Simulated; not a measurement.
## Single-point calculation, with input and output: NbMoS₄

System: NbMoS₄ (P-3m1, 6 atoms in the cell).
Method: DFT, PBE, plane waves, PAW, no spin polarisation.

The structure was made by a generator, so it may or may not be a known phase. Figures and captions count atoms from 1; the log counts them from 0 in places.

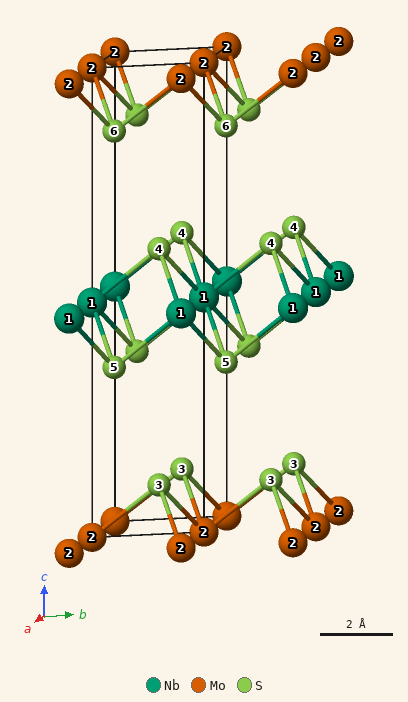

**Figure 1.** The input geometry (ball-and-stick view of the cell of the calculation, repeated 2 × 2 × 1, seen slightly off an axis; atoms are numbered from 1 in the order of the input). Near neighbours in the crystal (not all of them lie inside the picture): Nb has 6 S at 2.47 Å; Mo has 6 S at 2.44 Å; S has 3 Mo at 2.44 Å; S has 3 Nb at 2.47 Å.

Input
```yaml
crystal:
  lattice:
    - [3.3036168189, 0.0, 0.0]
    - [-1.6518084095, 2.8610160895, 0.0]
    - [0.0, 0.0, 13.2417924269]
  atoms:
    - { symbol: Nb, position: [0.0, 0.0, 0.5] }
    - { symbol: Mo, position: [0.0, 0.0, 0.0] }
    - { symbol: S, position: [0.3333333333, 0.6666666667, 0.1153817225] }
    - { symbol: S, position: [0.3333333333, 0.6666666667, 0.618851097] }
    - { symbol: S, position: [0.6666666667, 0.3333333333, 0.381148903] }
    - { symbol: S, position: [0.6666666667, 0.3333333333, 0.8846182775] }
basis:
  ecutwfc: 420
kpoints:
  mp_grid: { grid: [12, 12, 4] }
hamiltonian:
  xc: pbe
scf:
  occupations: { method: fermi_dirac, width: 0.15 }
  lower_state_search: "off"
output:
  forces: true
  eigenvalues: true
  stress: true
```

Launch command:
```bash
dft run input.yaml --threads 1 --pin off --max-ram 2560MiB --backend cpu --events-out ev --progress --plain --runs-dir out
```

Log
```
band count auto-derived: 33 (N_el = 51.0; filled up to band 26; 32 by the electrons, moments and atoms)
Engine: dft, x86_64-unknown-linux-gnu
Pseudopotentials: kind: paw
Pseudopotential: Nb, paw, valence charge 13, recommended cutoff 420 eV (normal), Nb.paw
Pseudopotential: Mo, paw, valence charge 14, recommended cutoff 420 eV (normal), Mo.paw
Pseudopotential: S, paw, valence charge 6, recommended cutoff 420 eV (normal), S.paw
Functional definition: PBE
  parameter kappa = 0.804
  parameter beta = 0.06672455060314922
  exchange = pbe_x(kappa = kappa, mu = beta*pi^2/3)
  correlation = pbe_c(beta = beta)
Crystal: 6 atoms, lattice volume = 125.157 Å³
Basis set: ecut = 420 eV, 2517 PW (Γ), exchange–correlation on 48×48×180 points (8 copies of the dense FFT grid, shifted against one another)
Bands: 33, of which v1, the nominal top of the filled ones, is band 26 counted from 1 (25 counted from 0)
Symmetry: 12 space group operations
Space group: P-3m1 (ITA 164), of the structure as read, at distance tolerance 5.0e-5 Å
k-points: 69 of 576
Non-local potential: Nb, projectors of the file, l = 0: 3, l = 1: 2, l = 2: 2, l = 3: 1
Non-local potential: Mo, projectors of the file, l = 0: 3, l = 1: 2, l = 2: 2, l = 3: 1
Non-local potential: S, projectors of the file, l = 0: 2, l = 1: 2, l = 2: 2
PAW form: soft (Blöchl's): semilocal exchange-correlation on the pseudo side does not see the compensation charge
PAW one-centre angular grid: Nb, 590 points (default); XC on 64 Gauss nodes
PAW one-centre angular grid: Mo, 590 points (default); XC on 64 Gauss nodes
PAW one-centre angular grid: S, 110 points (default); XC on 64 Gauss nodes
Initial density: superposition of atomic densities (neutral atoms: chi_scale 0, normalization atom), corrected by the library's trained network
Initial wavefunctions: pseudopotential atomic-orbital guess
Functional: x = pbe(κ = 0.804, μ = 0.2195149727645171), c = pbe(β = 0.06672455060314922)
SCF iter   1: F=—  HF=-13121.501317 eV  |F-HF|=—  |Δ(HF+E_count)|=         —  Δρ=4.97e-3  dr2=1.07e-1  ethr=1.77e-3  ⟨swp⟩=6.0  Hψ=9635  notcnv=0
preconditioner: auto → LDOS  [metal: Δε(μ)=0.013 eV  Ē_g=7.591 eV  σ=0.150 eV  W_gap=0.02  n_scr=26 (ndim 8)  ℏωp=19.6 eV  f_vac=0.075  D(μ)=2.88/eV (n_scr^D=8)  β→1.0]
SCF iter   2: F=—  HF=-13121.501006 eV  |F-HF|=—  |Δ(HF+E_count)|=   3.10e-4  Δρ=2.10e-3  dr2=6.63e-3  ethr=2.09e-4  ⟨swp⟩=1.4  Hψ=3386  notcnv=0
SCF iter   3: F=—  HF=-13121.499604 eV  |F-HF|=—  |Δ(HF+E_count)|=   1.40e-3  Δρ=6.29e-4  dr2=8.36e-4  ethr=1.30e-5  ⟨swp⟩=2.0  Hψ=3876  notcnv=0
SCF iter   4: F=—  HF=-13121.499418 eV  |F-HF|=—  |Δ(HF+E_count)|=   1.85e-4  Δρ=1.22e-4  dr2=1.88e-5  ethr=1.64e-6  ⟨swp⟩=2.0  Hψ=3206  notcnv=0
SCF iter   5: F=—  HF=-13121.499302 eV  |F-HF|=—  |Δ(HF+E_count)|=   1.16e-4  Δρ=2.50e-5  dr2=7.71e-7  ethr=3.69e-8  ⟨swp⟩=2.0  Hψ=4023  notcnv=0
SCF iter   6: F=-13121.499303 eV  HF=-13121.499303 eV  |F-HF|=8.01e-9  |Δ(HF+E_count)|=   5.04e-7  Δρ=5.03e-6  dr2=3.26e-8  ethr=1.96e-10  ⟨swp⟩=6.8  Hψ=10085  notcnv=0
SCF 1 converged in 6 iterations: F = -13121.499303 eV  dr2 = 3.26e-8
  greatest PAW one-centre occupation: 0.998 electrons in one spin orbital (limit 2), on the Mo atom at site 1 (counted from 0), in its partial waves of l = 0
SCF converged after 6 iterations
Free energy (F): -13121.499303 eV
Harris-Foulkes:  -13121.499303 eV  (|F-HF|=8.01e-9)
Internal energy: -13121.276617 eV  (E = F + TS)
E sigma→0 (E₀):  -13121.387960 eV
Entropy (-TS):   -0.222686 eV (-37.114 meV/atom)
Fermi energy:    8.670065 eV
--- Per-component energies (eV) ---
  E_band       = -391.605886
  E_kinetic    = 1260.160615
  E_local      = -4212.044306  (includes V_loc(G=0)·N_el)
  E_nonlocal   = 374.521395
  E_hartree    = 1623.125811
  E_xc         = -746.774287
  E_vxc        = -790.758254  (∫ρ·V_xc dr)
  E_paw        = -8674.792476  (= ΣΔE_a)
  E_vpaw       = -269.728312  (= ΣTr[D̂ρ^β])
  E_aug_tail   = 0.000055  (compensation charges beyond the density's cutoff)
  E_ewald      = -2745.473424
  E_smearing   = -0.222686  (= −TS)
  E_closure    = -0.000000  (closes the sum)
  Σ components = -13121.499303   (vs F -13121.499303, Δ=0.00e0)
--- Forces (eV/Å), atoms counted from 1 ---
  atom   1  Nb    -0.00000000     0.00000000     0.00000000
  atom   2  Mo     0.00000000    -0.00000000     0.00000000
  atom   3  S      0.00000000     0.00000000    -0.00003389
  atom   4  S      0.00000000     0.00000000     0.00000899
  atom   5  S      0.00000000    -0.00000000    -0.00000899
  atom   6  S     -0.00000000    -0.00000000     0.00003389
  max |Σ_I F_I| component: 4.63e-18 eV/Å
--- Stress (GPa, compression-positive) ---
       -0.000268      -0.000000       0.000000
       -0.000000      -0.000268       0.000000
        0.000000       0.000000       0.000272
  P = ⅓ Tr σ = -0.0001 GPa (-0.001 kbar)
--- Band table (eV; the first three rows and the last of 69) ---
  k-point 0: bands = ["-53.1111", "-46.8884", "-27.1303", "-27.1303", "-27.0957", "-22.9586", "-22.8266", "-22.8266", "-5.7503", "-5.4102", "-4.5751", "-4.2596", "2.5914", "3.1956", "4.6737", "4.6737", "5.3620", "5.3620", "5.6338", "6.8622", "7.7610", "7.7610", "8.1797", "8.2246", "8.2246", "8.4339", "8.4339", "8.8154", "8.8154", "9.1153", "11.8949", "11.8949", "12.5040"]
  k-point 1: bands = ["-53.1111", "-46.8884", "-27.1303", "-27.1303", "-27.0957", "-22.9585", "-22.8266", "-22.8266", "-5.7478", "-5.4161", "-4.5623", "-4.2693", "2.6439", "3.1131", "4.6737", "4.6737", "5.3620", "5.3620", "5.7987", "6.6396", "7.7610", "7.7610", "8.2253", "8.2253", "8.3099", "8.4331", "8.4331", "8.8154", "8.8154", "9.0753", "11.8965", "11.8965", "12.5022"]
  k-point 2: bands = ["-53.1111", "-46.8884", "-27.1303", "-27.1303", "-27.0957", "-22.9585", "-22.8266", "-22.8266", "-5.7452", "-5.4220", "-4.5488", "-4.2798", "2.7210", "3.0077", "4.6737", "4.6737", "5.3620", "5.3620", "6.1769", "6.2175", "7.7610", "7.7610", "8.2260", "8.2260", "8.4322", "8.4322", "8.4358", "8.8154", "8.8154", "9.0244", "11.8981", "11.8981", "12.5004"]
  k-point 68: bands = ["-53.0856", "-46.8432", "-27.3065", "-27.3065", "-27.0395", "-23.1098", "-23.1098", "-22.8582", "-3.9484", "-3.9484", "-3.6650", "-3.6650", "3.4226", "3.4226", "3.6734", "3.8021", "3.8021", "4.0245", "5.0359", "5.0359", "5.3272", "5.3572", "5.3572", "5.6045", "9.1331", "9.3217", "9.3217", "10.1273", "10.1273", "10.3370", "11.8328", "11.8328", "12.8107"]
```

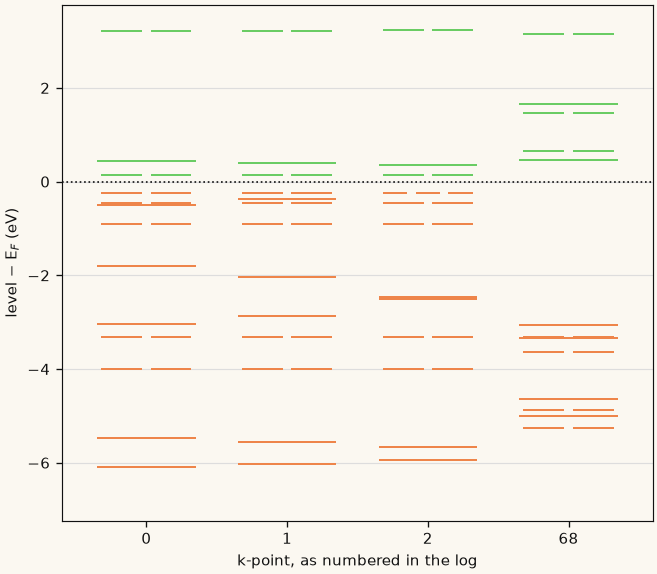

**Figure 2.** Kohn–Sham levels near the Fermi level (dotted) at the few k-points that the log prints; levels within 0.02 eV of each other stand side by side. The system is metallic on the full mesh.

Summary

```tsv
quantity	value
outcome	converged
space group (tolerance 0.01 Å)	P-3m1 (164)
electrons treated	51
free energy	−13121.4993 eV
Fermi energy	8.670 eV
gap on the k-point mesh	none (metallic)
pressure	0.00 GPa
largest force (length of the vector)	under 0.001 eV/Å
hardware	1 thread of Intel Xeon (Granite Rapids), 128 GiB of memory available, shared host
wall time	6.8 s
peak memory	0.56 GiB
```

Notes

Settings chosen away from the usual ones: scf.lower_state_search set to off. The cell holds an odd number of electrons but the run has no spin polarisation, so it comes out as a metal.
